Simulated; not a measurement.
# Mo/AlN/W: conductance against the thickness of the layer, part 6 of 6

Wanted: T(E), the conductance and its decay constant for Mo/AlN/W. The lower electrode is Mo bcc(001), the upper one W bcc(001); the barrier is AlN zinc blende(001) (Al and N faces). In the first transport cell, after relaxation, the nearest pair of electrode and barrier is Mo–Al at 2.82 Å, at a slant, at the lower face and W–N at 2.50 Å, at a slant, at the upper one. All share a net of side 3.15 Å, which strains the lower electrode by +0.0 %, the upper one by -0.6 % and the barrier by +1.2 %, against typed lattice constants near PBE's. The first steps treat the bulk electrodes alone.

PBE DFT, plane waves, PAW files (the session's first sound run).

So far, transmission at the energy nearest the Fermi level, one spin: step 5 (T(E) of the junction) 0.00227; step 7 (28 atoms, atomic planes in the barrier 6, gap between the …) 0.0184; step 9 (32 atoms, atomic planes in the barrier 10, gap between the …) 0.00129; step 10 (34 atoms, atomic planes in the barrier 12, gap between the …) 6.3e-4; step 11 (36 atoms, atomic planes in the barrier 14, gap between the …) 2.5e-4.

### Step 12. Conductance on a fine mesh, 40 atoms

Level of this step: PBE DFT, plane waves, PAW files; ballistic transmission by layer matching between semi-infinite leads.

System of this step: Mo/AlN/W. The cell holds 40 atoms: 11 Mo, 9 Al, 9 N and 11 W. Cell: a = 3.150 Å, b = 3.150 Å, c = 67.184 Å, α = 90.0°, β = 90.0°, γ = 90.0°. Regions: left electrode, 11 atoms (11 Mo); barrier, 18 atoms (9 Al and 9 N); right electrode, 11 atoms (11 W). Vacuum lies along c.

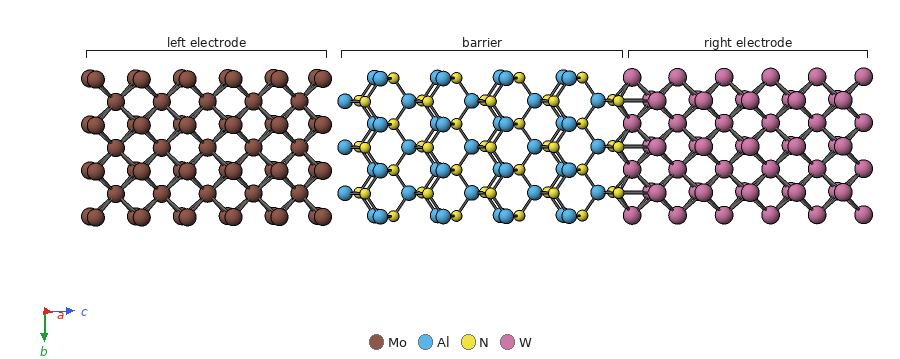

The cell of this step (molybdenum brown, aluminium blue, nitrogen yellow, tungsten pink). 1×3×1 cells are drawn. Some periodic images of atoms are drawn too.

Barrier layers are added or taken out in the middle, and the relaxed faces stay.

Input file input.yaml:

```yaml
crystal:
  lattice:
    - [3.15, 0.0, 0.0]
    - [0.0, 3.15, 0.0]
    - [0.0, 0.0, 67.1835412066]
  atoms:
    - { symbol: Mo, position: [0.0, 0.0, 0.1041921857] }
    - { symbol: Mo, position: [0.5, 0.5, 0.127763544] }
    - { symbol: Mo, position: [0.0, 0.0, 0.1513349023] }
    - { symbol: Mo, position: [0.5, 0.5, 0.1749062606] }
    - { symbol: Mo, position: [0.0, 0.0, 0.1984776189] }
    - { symbol: Mo, position: [0.5, 0.5, 0.2220489772] }
    - { symbol: Mo, position: [0.0, 0.0, 0.2456203355] }
    - { symbol: Mo, position: [0.5, 0.5, 0.2691916938] }
    - { symbol: Mo, position: [0.0, 0.0, 0.2927630521] }
    - { symbol: Mo, position: [0.5, 0.5, 0.3163344104] }
    - { symbol: Mo, position: [0.0, 0.0, 0.3374756263] }
    - { symbol: Al, position: [0.5, 0.5, 0.363232243] }
    - { symbol: "N", position: [0.0, 0.5, 0.3807998441] }
    - { symbol: Al, position: [0.0, 0.0, 0.3965481131] }
    - { symbol: "N", position: [0.5, 0.0, 0.413028182] }
    - { symbol: Al, position: [0.5, 0.5, 0.4288229835] }
    - { symbol: "N", position: [0.0, 0.5, 0.4453495451] }
    - { symbol: Al, position: [0.0, 0.0, 0.4611443466] }
    - { symbol: "N", position: [0.5, 0.0, 0.4776709083] }
    - { symbol: Al, position: [0.5, 0.5, 0.4934657097] }
    - { symbol: "N", position: [0.0, 0.5, 0.5099922714] }
    - { symbol: Al, position: [0.0, 0.0, 0.5257870728] }
    - { symbol: "N", position: [0.5, 0.0, 0.5423136345] }
    - { symbol: Al, position: [0.5, 0.5, 0.558108436] }
    - { symbol: "N", position: [0.0, 0.5, 0.5746349976] }
    - { symbol: Al, position: [0.0, 0.0, 0.5904297991] }
    - { symbol: "N", position: [0.5, 0.0, 0.6069563608] }
    - { symbol: Al, position: [0.5, 0.5, 0.6230466354] }
    - { symbol: "N", position: [0.0, 0.5, 0.6411779741] }
    - { symbol: W, position: [0.5, 0.0, 0.6580268889] }
    - { symbol: W, position: [0.0, 0.5, 0.6808397821] }
    - { symbol: W, position: [0.5, 0.0, 0.704725119] }
    - { symbol: W, position: [0.0, 0.5, 0.728610456] }
    - { symbol: W, position: [0.5, 0.0, 0.7524957929] }
    - { symbol: W, position: [0.0, 0.5, 0.7763811298] }
    - { symbol: W, position: [0.5, 0.0, 0.8002664667] }
    - { symbol: W, position: [0.0, 0.5, 0.8241518036] }
    - { symbol: W, position: [0.5, 0.0, 0.8480371405] }
    - { symbol: W, position: [0.0, 0.5, 0.8719224774] }
    - { symbol: W, position: [0.5, 0.0, 0.8958078143] }
kpoints:
  mp_grid: { grid: [8, 8, 1] }
scf:
  occupations: { method: fermi_dirac, width: 0.1 }
  max_iter: 150
hamiltonian:
  xc: pbe
output:
  transmission:
    kmesh: [26, 26]
    e_range: [-0.26, 0.27]
    de: 0.0375
    leads: [[4, 5], [34, 35]]
```

On the command line:

```bash
$ dft run input.yaml --threads 4 --pin off --max-ram 12288MiB --backend cpu --events-out ev --progress --plain --runs-dir out
```

Numbers of over 12 decimals in the logs are rounded to 6 here.

Output:

```text
Engine: dft, x86_64-unknown-linux-gnu
Pseudopotentials: kind: paw
Pseudopotential: Mo, paw, valence charge 14, recommended cutoff 420 eV (normal), Mo.paw
Pseudopotential: Al, paw, valence charge 3, recommended cutoff 420 eV (normal), Al.paw
Pseudopotential: N, paw, valence charge 5, recommended cutoff 420 eV (normal), N.paw
Pseudopotential: W, paw, valence charge 14, recommended cutoff 420 eV (normal), W.paw
Functional definition: PBE
  parameter kappa = 0.804
  parameter beta = 0.066725
  exchange = pbe_x(kappa = kappa, mu = beta*pi^2/3)
  correlation = pbe_c(beta = beta)
Crystal: 40 atoms, lattice volume = 666.629 Å³
Basis set: ecut = 420 eV, 13129 PW (Γ)
Bands: 230, of which v1, the nominal top of the filled ones, is band 190 counted from 1 (189 counted from 0)
Symmetry: 4 space group operations
Space group: Pmm2 (ITA 25), of the structure as read, at distance tolerance 8.7e-5 Å
k-points: 25 of 64
Non-local potential: Mo, projectors of the file, l = 0: 3, l = 1: 2, l = 2: 2, l = 3: 1
Non-local potential: Al, projectors of the file, l = 0: 2, l = 1: 2, l = 2: 1
Non-local potential: N, projectors of the file, l = 0: 2, l = 1: 2, l = 2: 1
Non-local potential: W, projectors of the file, l = 0: 3, l = 1: 2, l = 2: 2, l = 3: 1
PAW form: soft (Blöchl's): semilocal exchange-correlation on the pseudo side does not see the compensation charge
PAW one-centre angular grid: Mo, 590 points (default); XC on 64 Gauss nodes
PAW one-centre angular grid: Al, 110 points (default); XC on 64 Gauss nodes
PAW one-centre angular grid: N, 110 points (default); XC on 64 Gauss nodes
PAW one-centre angular grid: W, 590 points (default); XC on 64 Gauss nodes
Initial density: superposition of atomic densities (neutral atoms: chi_scale 0, normalization atom), corrected by the library's trained network
Initial wavefunctions: pseudopotential atomic-orbital guess
Functional: x = pbe(κ = 0.804, μ = 0.219515), c = pbe(β = 0.066725)
SCF iter   1: F=—  HF=-177057.839043 eV  |F-HF|=—  |Δ(HF+E_count)|=         —  Δρ=9.90e-3  dr2=1.21e2  ethr=1.77e-3  ⟨swp⟩=7.8  Hψ=26980  notcnv=0  defer=1
preconditioner: auto → LDOS  [metal: Δε(μ)=0.014 eV  Ē_g=6.204 eV  σ=0.100 eV  W_gap=0.04  n_scr=176 (ndim 8)  ℏωp=20.5 eV  f_vac=0.161  D(μ)=15.98/eV (n_scr^D=96)  β→1.0]
SCF iter   2: F=—  HF=-177057.459745 eV  |F-HF|=—  |Δ(HF+E_count)|=   3.79e-1  Δρ=4.20e-3  dr2=6.21e-1  ethr=1.77e-3  ⟨swp⟩=2.2  Hψ=7072  notcnv=0  defer=5
SCF iter   3: F=—  HF=-177057.462897 eV  |F-HF|=—  |Δ(HF+E_count)|=   3.15e-3  Δρ=3.90e-3  dr2=3.16e-1  ethr=1.63e-4  ⟨swp⟩=2.9  Hψ=13932  notcnv=0  defer=2
SCF iter   4: F=—  HF=-177057.410096 eV  |F-HF|=—  |Δ(HF+E_count)|=   5.28e-2  Δρ=8.90e-4  dr2=1.76e-2  ethr=8.32e-5  ⟨swp⟩=2.6  Hψ=10088  notcnv=0  defer=1
SCF iter   5: F=—  HF=-177057.406855 eV  |F-HF|=—  |Δ(HF+E_count)|=   3.24e-3  Δρ=2.63e-4  dr2=1.48e-3  ethr=4.63e-6  ⟨swp⟩=3.0  Hψ=9393  notcnv=0  defer=1
SCF iter   6: F=—  HF=-177057.406768 eV  |F-HF|=—  |Δ(HF+E_count)|=   8.75e-5  Δρ=1.23e-4  dr2=3.18e-4  ethr=3.90e-7  ⟨swp⟩=2.4  Hψ=8522  notcnv=0  defer=1
SCF iter   7: F=—  HF=-177057.406761 eV  |F-HF|=—  |Δ(HF+E_count)|=   6.40e-6  Δρ=7.23e-5  dr2=1.31e-4  ethr=8.37e-8  ⟨swp⟩=2.6  Hψ=8661  notcnv=0  defer=1
SCF iter   8: F=—  HF=-177057.406755 eV  |F-HF|=—  |Δ(HF+E_count)|=   6.80e-6  Δρ=2.66e-5  dr2=3.18e-5  ethr=3.45e-8  ⟨swp⟩=2.4  Hψ=8270  notcnv=0  defer=1
SCF iter   9: F=—  HF=-177057.407153 eV  |F-HF|=—  |Δ(HF+E_count)|=   3.99e-4  Δρ=1.14e-5  dr2=5.47e-6  ethr=8.37e-9  ⟨swp⟩=2.0  Hψ=8065  notcnv=0  defer=1
SCF iter  10: F=—  HF=-177057.407153 eV  |F-HF|=—  |Δ(HF+E_count)|=   1.93e-7  Δρ=5.29e-6  dr2=1.12e-6  ethr=1.44e-9  ⟨swp⟩=2.1  Hψ=7991  notcnv=0  defer=1
SCF iter  11: F=—  HF=-177057.407153 eV  |F-HF|=—  |Δ(HF+E_count)|=   3.13e-8  Δρ=2.82e-6  dr2=1.56e-7  ethr=2.94e-10  ⟨swp⟩=2.7  Hψ=8360  notcnv=0  defer=1
SCF iter  12: F=-177057.407153 eV  HF=-177057.407153 eV  |F-HF|=1.82e-8  |Δ(HF+E_count)|=   1.11e-8  Δρ=9.28e-7  dr2=2.63e-8  ethr=2.63e-11  ⟨swp⟩=7.6  Hψ=15033  notcnv=0
SCF 1 converged in 12 iterations: F = -177057.407153 eV  dr2 = 2.63e-8
[...]
transmission: 1314 of 13132 steps passed
transmission: 2627 of 13132 steps passed
[...]
transmission: 6566 of 13132 steps passed
WARN: the run was ended behind the SCF: a stop after 7713 completed steps of the transmission. The result of record stands; what else was asked for is given out only as far as it was finished by then, or is formed of that. The run will not end as completed
SCF converged after 12 iterations
Free energy (F): -177057.407153 eV
Harris-Foulkes:  -177057.407153 eV  (|F-HF|=1.82e-8)
Internal energy: -177056.855963 eV  (E = F + TS)
E sigma→0 (E₀):  -177057.131558 eV
Entropy (-TS):   -0.551191 eV (-13.780 meV/atom)
Fermi energy:    13.245081 eV
--- Per-component energies (eV) ---
  E_band       = -3700.603566
  E_kinetic    = 11205.760073
  E_local      = -357864.295404  (includes V_loc(G=0)·N_el)
  E_nonlocal   = 2078.130101
  E_hartree    = 175072.692161
  E_xc         = -5858.331545
  E_vxc        = -6100.502367  (∫ρ·V_xc dr)
  E_paw        = -134755.300922  (= ΣΔE_a)
  E_vpaw       = -3165.090878  (= ΣTr[D̂ρ^β])
  E_aug_tail   = 0.000682  (compensation charges beyond the density's cutoff)
  E_ewald      = 133064.488891
  E_smearing   = -0.551191  (= −TS)
  E_closure    = 0.000000  (closes the sum)
  Σ components = -177057.407153   (vs F -177057.407153, Δ=0.00e0)
--- Band table (eV; the first three rows and the last of 25) ---
  k-point 0: bands = [... 186 lower, 12.6309, 12.7359, 12.8258, 12.8941, 12.9003, 12.9677, 13.0194, 13.1225, ... 36 higher]
  k-point 1: bands = [... 186 lower, 12.7022, 12.9638, 13.0305, 13.1007, 13.1226, 13.1346, 13.2796, 13.3799, ... 36 higher]
  k-point 2: bands = [... 186 lower, 12.8140, 12.8875, 12.9124, 12.9726, 13.1867, 13.5277, 13.5696, 13.5979, ... 36 higher]
  k-point 24: bands = [... 186 lower, 13.9023, 14.2615, 14.3939, 14.5064, 14.6174, 14.7582, 14.8244, 15.0352, ... 36 higher]
Error: SIGTERM received: cancelled by the caller after 7713 completed steps of the transmission, in an analysis behind the self-consistent cycle: that cycle's result was reported, and what else the deck asks for behind it is given out only as far as it was finished by then, or is formed of that: a resume of the run directory makes the rest
```

Wall time 10 min (4 threads of Intel Xeon Platinum 8488C (Sapphire Rapids), shared host); peak memory 4.6 GiB.

The run was cut off at the time limit after its SCF cycle had converged; no result of it is taken.

The program's message: “Error: SIGTERM received: cancelled by the caller after 7713 completed steps of the transmission, in an analysis behind the self-consistent cycle: that cycle's result was reported, and what else the de …”

### Step 13. Conductance on a fine mesh, 42 atoms

System of this step: Mo/AlN/W. The cell holds 42 atoms: 11 Mo, 10 Al, 10 N and 11 W. Its edges and angles: a = 3.150 Å, b = 3.150 Å, c = 69.355 Å, α = 90.0°, β = 90.0°, γ = 90.0°. Regions: left electrode, 11 atoms (11 Mo); barrier, 20 atoms (10 Al and 10 N); right electrode, 11 atoms (11 W). Vacuum lies along c.

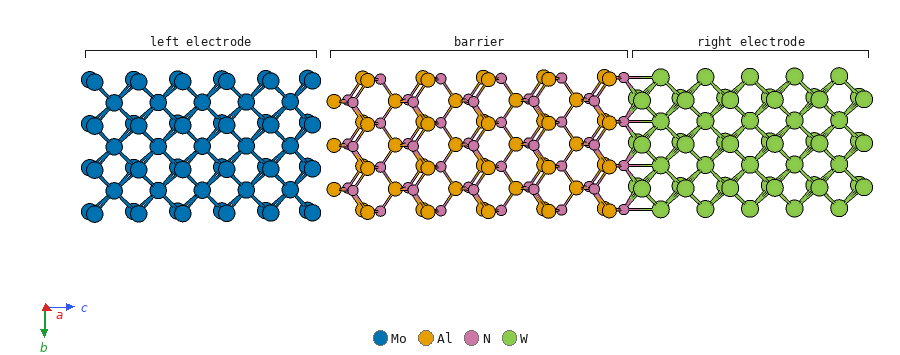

The cell of this step (molybdenum blue, aluminium orange, nitrogen pink, tungsten green). 1×3×1 cells are drawn. Some periodic images of atoms are drawn too.

Barrier layers are added or taken out in the middle, and the relaxed faces stay.

Input file input.yaml:

```yaml
crystal:
  lattice:
    - [3.15, 0.0, 0.0]
    - [0.0, 3.15, 0.0]
    - [0.0, 0.0, 69.355004838]
  atoms:
    - { symbol: Mo, position: [0.0, 0.0, 0.1009299908] }
    - { symbol: Mo, position: [0.5, 0.5, 0.123763344] }
    - { symbol: Mo, position: [0.0, 0.0, 0.1465966972] }
    - { symbol: Mo, position: [0.5, 0.5, 0.1694300504] }
    - { symbol: Mo, position: [0.0, 0.0, 0.1922634036] }
    - { symbol: Mo, position: [0.5, 0.5, 0.2150967568] }
    - { symbol: Mo, position: [0.0, 0.0, 0.23793011] }
    - { symbol: Mo, position: [0.5, 0.5, 0.2607634632] }
    - { symbol: Mo, position: [0.0, 0.0, 0.2835968165] }
    - { symbol: Mo, position: [0.5, 0.5, 0.3064301697] }
    - { symbol: Mo, position: [0.0, 0.0, 0.3269094667] }
    - { symbol: Al, position: [0.5, 0.5, 0.3518596591] }
    - { symbol: "N", position: [0.0, 0.5, 0.3688772293] }
    - { symbol: Al, position: [0.0, 0.0, 0.3841324294] }
    - { symbol: "N", position: [0.5, 0.0, 0.4000965172] }
    - { symbol: Al, position: [0.5, 0.5, 0.4153967929] }
    - { symbol: "N", position: [0.0, 0.5, 0.4314059178] }
    - { symbol: Al, position: [0.0, 0.0, 0.4467061935] }
    - { symbol: "N", position: [0.5, 0.0, 0.4627153184] }
    - { symbol: Al, position: [0.5, 0.5, 0.4780155941] }
    - { symbol: "N", position: [0.0, 0.5, 0.494024719] }
    - { symbol: Al, position: [0.0, 0.0, 0.5093249947] }
    - { symbol: "N", position: [0.5, 0.0, 0.5253341197] }
    - { symbol: Al, position: [0.5, 0.5, 0.5406343954] }
    - { symbol: "N", position: [0.0, 0.5, 0.5566435203] }
    - { symbol: Al, position: [0.0, 0.0, 0.571943796] }
    - { symbol: "N", position: [0.5, 0.0, 0.5879529209] }
    - { symbol: Al, position: [0.5, 0.5, 0.6032531966] }
    - { symbol: "N", position: [0.0, 0.5, 0.6192623215] }
    - { symbol: Al, position: [0.0, 0.0, 0.6348488193] }
    - { symbol: "N", position: [0.5, 0.0, 0.6524124767] }
    - { symbol: W, position: [0.0, 0.5, 0.6687338621] }
    - { symbol: W, position: [0.5, 0.0, 0.6908324973] }
    - { symbol: W, position: [0.0, 0.5, 0.7139699986] }
    - { symbol: W, position: [0.5, 0.0, 0.7371074999] }
    - { symbol: W, position: [0.0, 0.5, 0.7602450012] }
    - { symbol: W, position: [0.5, 0.0, 0.7833825026] }
    - { symbol: W, position: [0.0, 0.5, 0.8065200039] }
    - { symbol: W, position: [0.5, 0.0, 0.8296575052] }
    - { symbol: W, position: [0.0, 0.5, 0.8527950065] }
    - { symbol: W, position: [0.5, 0.0, 0.8759325079] }
    - { symbol: W, position: [0.0, 0.5, 0.8990700092] }
kpoints:
  mp_grid: { grid: [8, 8, 1] }
scf:
  occupations: { method: fermi_dirac, width: 0.1 }
  max_iter: 150
hamiltonian:
  xc: pbe
output:
  transmission:
    kmesh: [26, 26]
    e_range: [-0.26, 0.27]
    de: 0.0375
    leads: [[4, 5], [36, 37]]
```

Output:

```text
Engine: dft, x86_64-unknown-linux-gnu
Pseudopotentials: kind: paw
Pseudopotential: Mo, paw, valence charge 14, recommended cutoff 420 eV (normal), Mo.paw
Pseudopotential: Al, paw, valence charge 3, recommended cutoff 420 eV (normal), Al.paw
Pseudopotential: N, paw, valence charge 5, recommended cutoff 420 eV (normal), N.paw
Pseudopotential: W, paw, valence charge 14, recommended cutoff 420 eV (normal), W.paw
Functional definition: PBE
  parameter kappa = 0.804
  parameter beta = 0.066725
  exchange = pbe_x(kappa = kappa, mu = beta*pi^2/3)
  correlation = pbe_c(beta = beta)
Crystal: 42 atoms, lattice volume = 688.175 Å³
Basis set: ecut = 420 eV, 13567 PW (Γ)
Bands: 236, of which v1, the nominal top of the filled ones, is band 194 counted from 1 (193 counted from 0)
Symmetry: 4 space group operations
Space group: Pmm2 (ITA 25), of the structure as read, at distance tolerance 8.8e-5 Å
k-points: 25 of 64
Non-local potential: Mo, projectors of the file, l = 0: 3, l = 1: 2, l = 2: 2, l = 3: 1
Non-local potential: Al, projectors of the file, l = 0: 2, l = 1: 2, l = 2: 1
Non-local potential: N, projectors of the file, l = 0: 2, l = 1: 2, l = 2: 1
Non-local potential: W, projectors of the file, l = 0: 3, l = 1: 2, l = 2: 2, l = 3: 1
PAW form: soft (Blöchl's): semilocal exchange-correlation on the pseudo side does not see the compensation charge
PAW one-centre angular grid: Mo, 590 points (default); XC on 64 Gauss nodes
PAW one-centre angular grid: Al, 110 points (default); XC on 64 Gauss nodes
PAW one-centre angular grid: N, 110 points (default); XC on 64 Gauss nodes
PAW one-centre angular grid: W, 590 points (default); XC on 64 Gauss nodes
Initial density: superposition of atomic densities (neutral atoms: chi_scale 0, normalization atom), corrected by the library's trained network
Initial wavefunctions: pseudopotential atomic-orbital guess
Functional: x = pbe(κ = 0.804, μ = 0.219515), c = pbe(β = 0.066725)
SCF iter   1: F=—  HF=-177982.057206 eV  |F-HF|=—  |Δ(HF+E_count)|=         —  Δρ=9.86e-3  dr2=1.37e2  ethr=1.77e-3  ⟨swp⟩=7.7  Hψ=27509  notcnv=0
preconditioner: auto → LDOS  [metal: Δε(μ)=0.010 eV  Ē_g=6.369 eV  σ=0.100 eV  W_gap=0.03  n_scr=186 (ndim 8)  ℏωp=20.6 eV  f_vac=0.155  D(μ)=16.05/eV (n_scr^D=88)  β→1.0]
SCF iter   2: F=—  HF=-177981.665028 eV  |F-HF|=—  |Δ(HF+E_count)|=   3.92e-1  Δρ=4.13e-3  dr2=6.22e-1  ethr=1.77e-3  ⟨swp⟩=2.1  Hψ=7259  notcnv=0  defer=16
SCF iter   3: F=—  HF=-177981.660142 eV  |F-HF|=—  |Δ(HF+E_count)|=   4.89e-3  Δρ=3.86e-3  dr2=3.09e-1  ethr=1.60e-4  ⟨swp⟩=2.8  Hψ=13574  notcnv=0  defer=8
SCF iter   4: F=—  HF=-177981.612533 eV  |F-HF|=—  |Δ(HF+E_count)|=   4.76e-2  Δρ=9.48e-4  dr2=1.98e-2  ethr=7.96e-5  ⟨swp⟩=2.6  Hψ=10540  notcnv=0  defer=3
SCF iter   5: F=—  HF=-177981.609141 eV  |F-HF|=—  |Δ(HF+E_count)|=   3.39e-3  Δρ=2.82e-4  dr2=2.15e-3  ethr=5.11e-6  ⟨swp⟩=3.0  Hψ=9633  notcnv=0  defer=3
SCF iter   6: F=—  HF=-177981.608925 eV  |F-HF|=—  |Δ(HF+E_count)|=   2.15e-4  Δρ=1.30e-4  dr2=4.24e-4  ethr=5.53e-7  ⟨swp⟩=2.5  Hψ=8628  notcnv=0  defer=3
SCF iter   7: F=—  HF=-177981.608910 eV  |F-HF|=—  |Δ(HF+E_count)|=   1.56e-5  Δρ=6.74e-5  dr2=1.44e-4  ethr=1.09e-7  ⟨swp⟩=2.3  Hψ=8667  notcnv=0  defer=3
SCF iter   8: F=—  HF=-177981.608907 eV  |F-HF|=—  |Δ(HF+E_count)|=   3.25e-6  Δρ=2.87e-5  dr2=3.92e-5  ethr=3.72e-8  ⟨swp⟩=2.4  Hψ=8363  notcnv=0  defer=3
SCF iter   9: F=—  HF=-177981.609404 eV  |F-HF|=—  |Δ(HF+E_count)|=   4.97e-4  Δρ=1.21e-5  dr2=9.09e-6  ethr=1.01e-8  ⟨swp⟩=2.0  Hψ=7910  notcnv=0  defer=3
SCF iter  10: F=—  HF=-177981.609404 eV  |F-HF|=—  |Δ(HF+E_count)|=   2.56e-7  Δρ=5.10e-6  dr2=1.20e-6  ethr=2.34e-9  ⟨swp⟩=2.0  Hψ=7567  notcnv=0  defer=3
SCF iter  11: F=—  HF=-177981.609404 eV  |F-HF|=—  |Δ(HF+E_count)|=   1.22e-8  Δρ=2.57e-6  dr2=1.34e-7  ethr=3.08e-10  ⟨swp⟩=2.7  Hψ=8544  notcnv=0  defer=3
```

Wall time 2.5 min (4 threads); peak memory 4.7 GiB.

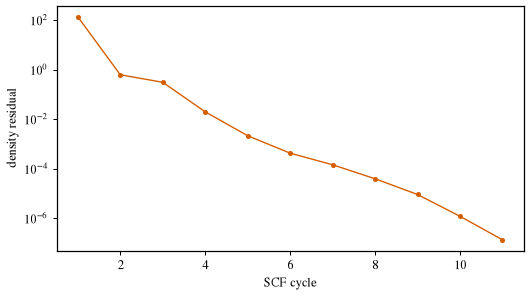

Residual by cycle in this run.

The run was cut off at its time limit.

After 11 cycles the residual stands at 1.3e-7.

### Step 14. Fit against thickness

This step: Fit of the logarithm of the conductance against the barrier's thickness, from PBE DFT, plane waves, PAW files.

No new run: the logarithm is fitted against the thickness.

Numbers from this step:

- decay constant of the conductance: 0.44 Å⁻¹
- r.m.s. misfit of ln G: 0.24

From the end points alone, β = ln(4.78e+13 / 3.37e+11) / 10.85 Å = 4.96 / 10.85 Å = 0.46 Å⁻¹. One end point carries an error estimate of 178 %; a factor of 2.8 on it would move β by 0.09 Å⁻¹.

### Step 15. Summary of results

| Property | Result |
| --- | --- |
| 1/G at 6.34 Å gap | 0.0209 Ω um² |
| 1/G at 17.2 Å gap | 2.97 Ω um² |
| decay constant β | 0.44 Å⁻¹ |

A fit of ln G against d gives β = 0.44 Å⁻¹, and step by step the slopes are 0.53, 0.68, 0.28, 0.29 and 0.51 Å⁻¹. They differ by more than a fifth, so the fit is an average; how much of this is a real bend and how much error of the runs wasn't traced. At the Fermi level the layers of the barrier in the wide-window run (8 planes) hold from 0.026 to 0.27 states an eV and atom. The program's largest error estimate on these conductances is 213 %, from the leads' potential steps, in the run that gave 1.9e12 S/m², so that value may be off by a large factor, and what is derived from it shares the doubt. In 6 of these 6 runs a lead's potential steps by more than 25 meV, which the program flags as too much. No spin-orbit coupling, phonons, disorder or image charges enter; the interfaces are ordered, one cell wide and lattice-matched by strain. Semilocal gaps are too small, which can bring a band edge of the barrier nearer to the Fermi level than it is.

[Logs are printed without paths, hosts, clocks, repeated set-up lines and the standing remarks that a program may print on its own settings, such as how far it seeks lower states.]

[Hosts, paths, dates, database ids (printed as entryN), source tags and the programs' standing remarks are cut or masked in the printed files.]
